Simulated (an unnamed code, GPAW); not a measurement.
# Cutoff, mesh and smearing for a 8-layer slab of Ni(100), part 2 of 3

Aim: the settings at which the work function of a 8-layer slab of Ni(100) stops moving.

GPAW 26.7.0 and the unnamed code; unnamed-code plane waves; slab in vacuum with a dipole correction, relaxation (the session's first sound run).

So far: The starting structure; Relaxing the atoms.

## (2) Relaxing the atoms (continued)

The valence density, planar mean (density) oscillates, so the rows of the table below give means over windows of 1.82 Å about each position, cut where the curve ends. Its maxima inside the range that stand out by 2 % of the span (Å: e/Å³): 9.0: 3.95, 10.8: 3.91, 12.5: 3.96, 14.3: 3.93, 16.0: 3.93, 17.8: 3.96, 19.5: 3.85, 21.3: 3.83. Its minima: 9.8: 0.372, 11.7: 0.364, 13.3: 0.374, 15.2: 0.363, 17.0: 0.373, 18.7: 0.356, 20.4: 0.418.

Table of valence density, planar mean by z; means over each step:

```tsv
z (Å)	density (e/Å³)	rho spin (e/Å³)
4.55	3.6e-5	-4.8e-6
6.37	0.00383	-2.3e-4
8.19	0.999	0.0427
10.01	1.71	0.0638
11.83	1.69	0.0612
13.65	1.68	0.0590
15.47	1.66	0.0579
17.29	1.65	0.0584
19.11	1.63	0.0589
20.93	1.65	0.0653
22.75	0.0941	0.00136
24.57	7.0e-4	-6.2e-5
26.39	6.6e-6	-1.0e-6
```

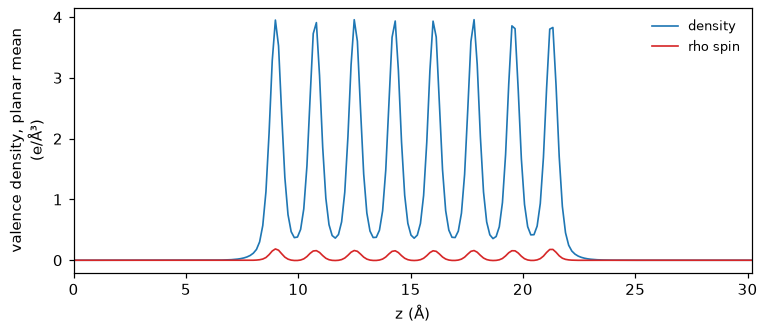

Valence density, planar mean against z.

Site moment by atom:

```tsv
atom	site moment (μB)
Ni1	0.769
Ni2	0.689
Ni3	0.678
Ni4	0.662
Ni5	0.662
Ni6	0.675
Ni7	0.691
Ni8	0.765
```

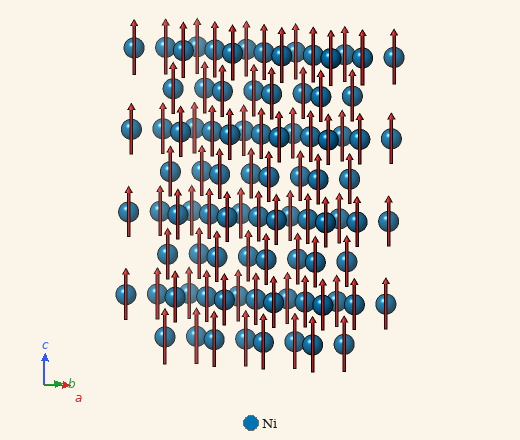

Site moment as arrows, the longest 0.769 μB. Up and down stand for the sign. Arrows give size and sign along the axis of quantisation, drawn up and down the page. 4×2×1 cells are drawn. Some periodic images of atoms are drawn too.

The relaxation lowered the energy of the cell by 0.0107 eV.

## (3) The slab's potential

With the geometry fixed, the planar mean of the potential gives the vacuum level on each side.

This step: GPAW, PAW setups; slab in vacuum (GPAW 26.7.0).

Contents of run.py:

```python
import json
import numpy as np
from ase import Atoms
from gpaw import GPAW, PW

slab = Atoms(
    ['Ni', 'Ni', 'Ni', 'Ni', 'Ni', 'Ni', 'Ni', 'Ni'],
    positions=[
        [1.24451, 1.24451, 9.00000],
        [0.00000, 0.00000, 10.76000],
        [1.24451, 1.24451, 12.52000],
        [0.00000, 0.00000, 14.28000],
        [1.24451, 1.24451, 16.04084],
        [-0.00000, 0.00000, 17.80083],
        [1.24451, 1.24451, 19.57604],
        [-0.00000, 0.00000, 21.27027]],
    cell=[[2.48902, 0.0, 0.0], [0.0, 2.48902, 0.0], [0.0, 0.0, 30.32]],
    pbc=[True, True, False],
    magmoms=[0.7, 0.7, 0.7, 0.7, 0.7, 0.7, 0.7, 0.7])

slab.calc = GPAW(mode=PW(400), xc='PBE', kpts={'size': (13, 13, 1), 'gamma': True},
                 occupations={'name': 'fermi-dirac', 'width': 0.1}, nbands='160%',
                 convergence={'density': 1e-05}, maxiter=200,
                 poissonsolver={'dipolelayer': 'xy'},
                 symmetry={'tolerance': 1e-3}, txt='slab.txt')
result = {}
energy = slab.get_potential_energy()
fermi = slab.calc.get_fermi_level()
v = slab.calc.get_electrostatic_potential().mean((0, 1)) - fermi
n = slab.calc.get_pseudo_density().mean((0, 1))
L = slab.cell[2, 2]
z = np.arange(len(v)) * L / len(v)
low, high = slab.positions[:, 2].min(), slab.positions[:, 2].max()
below, above = np.interp([low - 6.8, high + 6.8], z, v)
slopes = [np.interp(x, z, np.gradient(v, z)) for x in (low - 6.8, high + 6.8)]
eps = np.array([[slab.calc.get_eigenvalues(k, s) for k in range(len(slab.calc.get_ibz_k_points()))]
                for s in range(slab.calc.get_number_of_spins())]) - fermi
top, bottom = eps[eps < 0].max(), eps[eps > 0].min()
dipole = slab.get_dipole_moment()[2]
print(f'energy {energy:.4f} eV, Fermi level {fermi:.4f} eV, dipole {dipole:.5f} e A')
print(f'potential 6.8 A off the faces, from the Fermi level: lower {below:.4f} eV, upper {above:.4f} eV')
print(f'slope of the potential there: lower {slopes[0]:.5f}, upper {slopes[1]:.5f} eV/A')
print(f'nearest levels on the mesh: {top:.4f} and {bottom:.4f} eV')
print('magnetic moment', round(slab.get_magnetic_moment(), 3))
result.update(energy=energy, fermi=fermi, dipole=dipole, below=below, above=above, slopes=slopes, edges=[top, bottom],
              z=z.tolist(), v=v.tolist(), n=n.tolist(), positions=slab.positions.tolist(),
              forces=slab.get_forces(apply_constraint=False).tolist(), moments=slab.get_magnetic_moments().tolist())
json.dump(result, open('result.json', 'w'))
```

Launch:

```bash
$ OMP_NUM_THREADS=1 OPENBLAS_NUM_THREADS=1 python run.py
```

Numbers of over 12 decimals in the logs are rounded to 6 here.

Output:

```text
energy -56.2307 eV, Fermi level 1.3701 eV, dipole 0.00018 e A
potential 6.8 A off the faces, from the Fermi level: lower 4.9466 eV, upper 4.9433 eV
slope of the potential there: lower 0.00002, upper 0.00001 eV/A
nearest levels on the mesh: -0.0170 and 0.0014 eV
magnetic moment 5.316
```

This step gave:

```
dipole along the normal                    : 1.76e-4 e·Å
levels nearest the Fermi level on the mesh : -0.01695, 0.001415 eV from the Fermi level
upper work function                        : 4.943 eV
lower work function                        : 4.947 eV
site moments                               : 0.7764, 0.6935, 0.6826, 0.6659, 0.6653, 0.6796, 0.6934, 0.7710 μB
sum of the site moments                    : 5.628 μB
```

The electrostatic potential energy of an electron (without an applied field's), less the Fermi level, planar mean oscillates, so the rows of the table below give means over windows of 1.73 Å about each position, cut where the curve ends. Its maxima inside the range that stand out by 2 % of the span (Å: eV): 9.9: -2.12, 11.6: -2.33, 13.4: -2.25, 15.2: -2.22, 16.9: -2.25, 18.7: -2.16, 20.5: -2.88. Its minima: 9.0: -15.7, 10.7: -15.8, 12.6: -15.8, 14.3: -15.9, 16.0: -15.9, 17.8: -15.8, 19.6: -16.0, 21.2: -15.7.

The electrostatic potential energy of an electron (without an applied field's), less the Fermi level, planar mean by z; means over each step:

```tsv
z (Å)	electrostatic potential energy of an electron (without an applied field's), less the Fermi level, planar mean (eV)
0.86	4.95
2.59	4.95
4.32	4.95
6.05	4.90
7.78	1.33
9.51	-8.37
11.24	-8.55
12.97	-8.55
14.70	-8.56
16.43	-8.57
18.16	-8.51
19.89	-8.90
21.62	-7.04
23.35	4.54
25.08	4.94
26.81	4.94
28.54	4.94
```

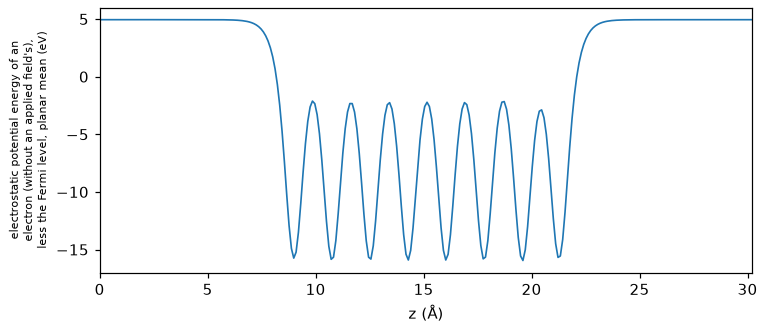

Electrostatic potential energy of an electron (without an applied field's), less the Fermi level, planar mean against z.

The pseudo valence density, planar mean oscillates, so the rows of the table below give means over windows of 1.73 Å about each position, cut where the curve ends. Its maxima inside the range that stand out by 2 % of the span (Å: e/Å³): 9.1: 3.15, 10.8: 3.25, 12.6: 3.31, 14.3: 3.35, 16.0: 3.34, 17.8: 3.31, 19.5: 3.20, 21.2: 3.30. Its minima: 10.0: 0.382, 11.7: 0.375, 13.4: 0.371, 15.2: 0.369, 16.9: 0.371, 18.6: 0.369, 20.4: 0.418.

The pseudo valence density, planar mean by z; means over each step:

```tsv
z (Å)	pseudo valence density, planar mean (e/Å³)
4.32	1.9e-5
6.05	0.00163
7.78	0.232
9.51	1.46
11.24	1.47
12.97	1.47
14.70	1.47
16.43	1.48
18.16	1.47
19.89	1.51
21.62	1.36
23.35	0.0151
25.08	1.8e-4
```

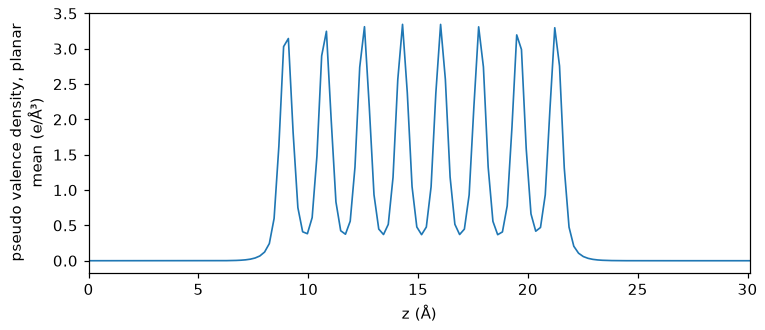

Pseudo valence density, planar mean, plotted against z.

Force by atom:

```tsv
atom	x (eV/Å)	y (eV/Å)	z (eV/Å)	size
Ni1	0.000	0.000	0.262	0.262
Ni2	0.000	0.000	-0.377	0.377
Ni3	0.000	0.000	0.036	0.036
Ni4	0.000	0.000	0.007	0.007
Ni5	0.000	0.000	0.002	0.002
Ni6	0.000	0.000	0.005	0.005
Ni7	0.000	0.000	-0.033	0.033
Ni8	0.000	0.000	0.098	0.098
```

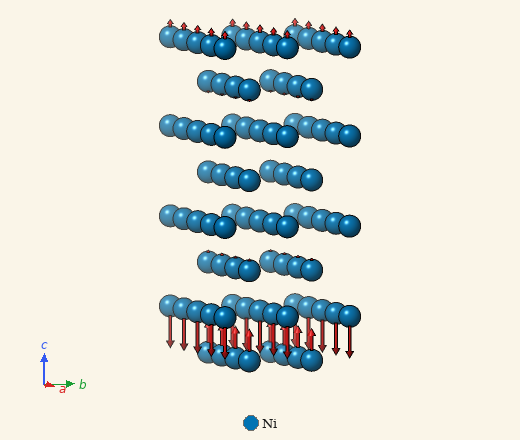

Force as arrows, the longest 0.377 eV/Å. 4×2×1 cells are drawn. Some periodic images of atoms are drawn too.

The potential is flat to 2.0e-5 eV/Å where it is read, so the vacuum is wide enough. The geometry is the other program's minimum; here the largest force on a free atom is 0.098 eV/Å.

## (4) Cutoff 200

The cutoff limits how sharply the smooth valence waves can vary, which tells mostly near the atoms.

Edit run.py of step 3 so:

```diff
@@ -20,3 +20,3 @@
 
-slab.calc = GPAW(mode=PW(400), xc='PBE', kpts={'size': (13, 13, 1), 'gamma': True},
+slab.calc = GPAW(mode=PW(200), xc='PBE', kpts={'size': (13, 13, 1), 'gamma': True},
                  occupations={'name': 'fermi-dirac', 'width': 0.1}, nbands='160%',
```

Output:

```text
energy -49.4374 eV, Fermi level 1.3479 eV, dipole -0.00012 e A
potential 6.8 A off the faces, from the Fermi level: lower 4.9981 eV, upper 4.9920 eV
slope of the potential there: lower -0.00381, upper 0.00179 eV/A
nearest levels on the mesh: -0.0009 and 0.0002 eV
magnetic moment 5.285
```

The run finished. A setting was moved off its sound value on purpose, so it serves as a test and not as the result.

The fault put into the input: a cutoff under that of the base run: the energy of the cell lies 6.8 eV from the base value (ecut = 200).

Side by side:

```tsv
quantity	this run	sound run	difference
upper work function (eV)	4.9920	4.9433	0.0487
lower work function (eV)	4.9981	4.9466	0.0516
sum of the site moments (μB)	5.5764	5.6277	-0.0513
```

One result that differs is the lower work function, 5.00 eV against 4.95 eV.

## (5) Cutoff 300

The cutoff limits how sharply the smooth valence waves can vary, which tells mostly near the atoms.

Edit run.py of step 4 so:

```diff
@@ -20,3 +20,3 @@
 
-slab.calc = GPAW(mode=PW(200), xc='PBE', kpts={'size': (13, 13, 1), 'gamma': True},
+slab.calc = GPAW(mode=PW(300), xc='PBE', kpts={'size': (13, 13, 1), 'gamma': True},
                  occupations={'name': 'fermi-dirac', 'width': 0.1}, nbands='160%',
```

Output:

```text
energy -55.2356 eV, Fermi level 1.3797 eV, dipole 0.00020 e A
potential 6.8 A off the faces, from the Fermi level: lower 4.9593 eV, upper 4.9562 eV
slope of the potential there: lower -0.00012, upper 0.00015 eV/A
nearest levels on the mesh: -0.0170 and 0.0002 eV
magnetic moment 5.33
```

The run finished. A setting was moved off its sound value on purpose, so it serves as a test and not as the result.

The fault put into the input: a cutoff under that of the base run: the energy of the cell lies 1.00 eV from the base value (ecut = 300).

Side by side:

```tsv
quantity	this run	sound run	difference
upper work function (eV)	4.9562	4.9433	0.0128
lower work function (eV)	4.9593	4.9466	0.0128
sum of the site moments (μB)	5.6360	5.6277	0.00826
```

## (6) Cutoff 700

The cutoff limits how sharply the smooth valence waves can vary, which tells mostly near the atoms.

Edit run.py of step 5 so:

```diff
@@ -20,3 +20,3 @@
 
-slab.calc = GPAW(mode=PW(300), xc='PBE', kpts={'size': (13, 13, 1), 'gamma': True},
+slab.calc = GPAW(mode=PW(700), xc='PBE', kpts={'size': (13, 13, 1), 'gamma': True},
                  occupations={'name': 'fermi-dirac', 'width': 0.1}, nbands='160%',
```

Output:

```text

```

The run was cut off at its time limit.

## (7) K mesh 4×4

The mesh in the plane samples the bands: a metal's Fermi level needs it dense, and band edges must lie on it.

Edit run.py of step 6 so:

```diff
@@ -20,3 +20,3 @@
 
-slab.calc = GPAW(mode=PW(700), xc='PBE', kpts={'size': (13, 13, 1), 'gamma': True},
+slab.calc = GPAW(mode=PW(400), xc='PBE', kpts={'size': (4, 4, 1), 'gamma': True},
                  occupations={'name': 'fermi-dirac', 'width': 0.1}, nbands='160%',
```

Output:

```text
energy -56.5033 eV, Fermi level 1.3941 eV, dipole 0.00041 e A
potential 6.8 A off the faces, from the Fermi level: lower 4.9316 eV, upper 4.9215 eV
slope of the potential there: lower 0.00002, upper 0.00002 eV/A
nearest levels on the mesh: -0.0004 and 0.0013 eV
magnetic moment 5.026
```

The run finished with changed settings (kpts = [4, 4]); it serves as a test.

Side by side:

```tsv
quantity	this run	sound run	difference
upper work function (eV)	4.9215	4.9433	-0.0218
lower work function (eV)	4.9316	4.9466	-0.0150
sum of the site moments (μB)	5.3379	5.6277	-0.290
```

One result that differs is the sum of the site moments, 5.34 μB against 5.63 μB.

## (8) K mesh 8×8

The mesh in the plane samples the bands: a metal's Fermi level needs it dense, and band edges must lie on it.

Edit run.py of step 7 so:

```diff
@@ -20,3 +20,3 @@
 
-slab.calc = GPAW(mode=PW(400), xc='PBE', kpts={'size': (4, 4, 1), 'gamma': True},
+slab.calc = GPAW(mode=PW(400), xc='PBE', kpts={'size': (8, 8, 1), 'gamma': True},
                  occupations={'name': 'fermi-dirac', 'width': 0.1}, nbands='160%',
```

Output:

```text
energy -56.2195 eV, Fermi level 1.3747 eV, dipole 0.00014 e A
potential 6.8 A off the faces, from the Fermi level: lower 4.9420 eV, upper 4.9399 eV
slope of the potential there: lower 0.00002, upper 0.00008 eV/A
nearest levels on the mesh: -0.0080 and 0.0028 eV
magnetic moment 5.441
```

The run finished with changed settings (kpts = [8, 8]); it serves as a test.

The two runs compared:

```tsv
quantity	this run	sound run	difference
upper work function (eV)	4.9399	4.9433	-0.00344
lower work function (eV)	4.9420	4.9466	-0.00457
sum of the site moments (μB)	5.7473	5.6277	0.120
```

## (9) K mesh 20×20: kpts = [20, 20]

The mesh in the plane samples the bands: a metal's Fermi level needs it dense, and band edges must lie on it.

Edit run.py of step 8 so:

```diff
@@ -20,3 +20,3 @@
 
-slab.calc = GPAW(mode=PW(400), xc='PBE', kpts={'size': (8, 8, 1), 'gamma': True},
+slab.calc = GPAW(mode=PW(400), xc='PBE', kpts={'size': (20, 20, 1), 'gamma': True},
                  occupations={'name': 'fermi-dirac', 'width': 0.1}, nbands='160%',
```

Output:

```text
energy -56.2230 eV, Fermi level 1.3707 eV, dipole 0.00016 e A
potential 6.8 A off the faces, from the Fermi level: lower 4.9439 eV, upper 4.9412 eV
slope of the potential there: lower 0.00001, upper 0.00003 eV/A
nearest levels on the mesh: -0.0002 and 0.0015 eV
magnetic moment 5.292
```

This step gave:

```
dipole along the normal                    : 1.58e-4 e·Å
levels nearest the Fermi level on the mesh : -2.38e-4, 0.001516 eV from the Fermi level
upper work function                        : 4.941 eV
lower work function                        : 4.944 eV
site moments                               : 0.7719, 0.6893, 0.6796, 0.6660, 0.6653, 0.6768, 0.6894, 0.7669 μB
sum of the site moments                    : 5.605 μB
```

The electrostatic potential energy of an electron (without an applied field's), less the Fermi level, planar mean oscillates, so the rows of the table below give means over windows of 1.73 Å about each position, cut where the curve ends. Its maxima inside the range that stand out by 2 % of the span (Å: eV): 9.9: -2.12, 11.6: -2.33, 13.4: -2.25, 15.2: -2.22, 16.9: -2.25, 18.7: -2.16, 20.5: -2.88. Its minima: 9.0: -15.7, 10.7: -15.8, 12.6: -15.8, 14.3: -15.9, 16.0: -15.9, 17.8: -15.8, 19.6: -15.9, 21.2: -15.7.

Electrostatic potential energy of an electron (without an applied field's), less the Fermi level, planar mean against z; means over each step:

```tsv
z (Å)	electrostatic potential energy of an electron (without an applied field's), less the Fermi level, planar mean (eV)
0.86	4.94
2.59	4.94
4.32	4.94
6.05	4.90
7.78	1.33
9.51	-8.37
11.24	-8.55
12.97	-8.55
14.70	-8.55
16.43	-8.57
18.16	-8.51
19.89	-8.90
21.62	-7.04
23.35	4.54
25.08	4.94
26.81	4.94
28.54	4.94
```

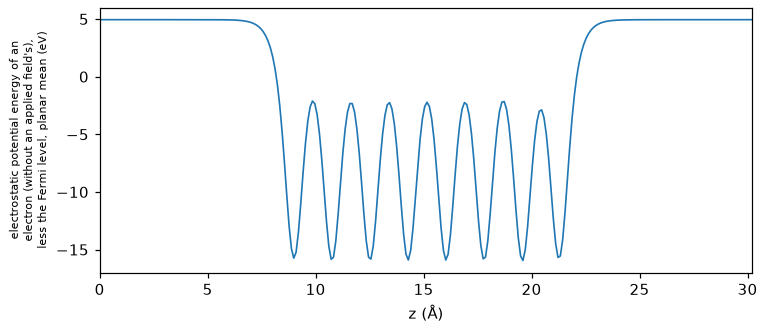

Electrostatic potential energy of an electron (without an applied field's), less the Fermi level, planar mean against z.

The pseudo valence density, planar mean oscillates, so the rows of the table below give means over windows of 1.73 Å about each position, cut where the curve ends. Its maxima inside the range that stand out by 2 % of the span (Å: e/Å³): 9.1: 3.15, 10.8: 3.25, 12.6: 3.31, 14.3: 3.35, 16.0: 3.34, 17.8: 3.31, 19.5: 3.20, 21.2: 3.30. Its minima: 10.0: 0.382, 11.7: 0.375, 13.4: 0.371, 15.2: 0.369, 16.9: 0.371, 18.6: 0.369, 20.4: 0.418.

Pseudo valence density, planar mean against z; means over each step:

```tsv
z (Å)	pseudo valence density, planar mean (e/Å³)
4.32	1.9e-5
6.05	0.00163
7.78	0.232
9.51	1.46
11.24	1.47
12.97	1.47
14.70	1.47
16.43	1.48
18.16	1.47
19.89	1.51
21.62	1.36
23.35	0.0151
25.08	1.8e-4
```

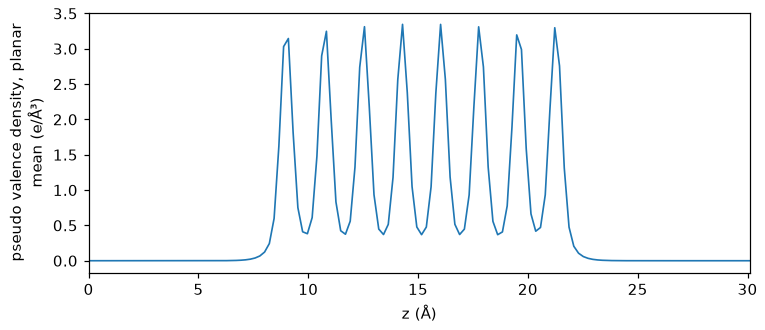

Pseudo valence density, planar mean against z.

Force by atom:

```tsv
atom	x (eV/Å)	y (eV/Å)	z (eV/Å)	size
Ni1	0.000	0.000	0.266	0.266
Ni2	0.000	0.000	-0.378	0.378
Ni3	0.000	0.000	0.036	0.036
Ni4	0.000	0.000	0.007	0.007
Ni5	0.000	0.000	0.003	0.003
Ni6	0.000	0.000	0.003	0.003
Ni7	0.000	0.000	-0.032	0.032
Ni8	0.000	0.000	0.094	0.094
```

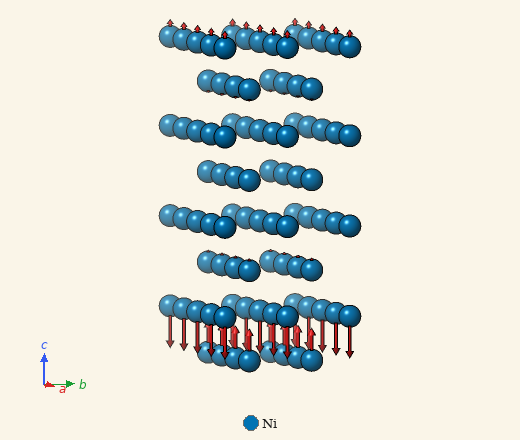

Force as arrows, the longest 0.378 eV/Å. 4×2×1 cells are drawn. Some periodic images of atoms are drawn too.

The upper face's work function is 4.941 eV, against 4.943 eV in the first plane-wave PBE run at this geometry.

(Continued in part 3 of 3.)

[Logs are printed without paths, hosts, clocks, repeated set-up lines and the standing remarks that a program may print on its own settings, such as how far it seeks lower states.]

[Hosts, paths, dates, database ids (printed as entryN), source tags and the programs' standing remarks are cut or masked in the printed files.]
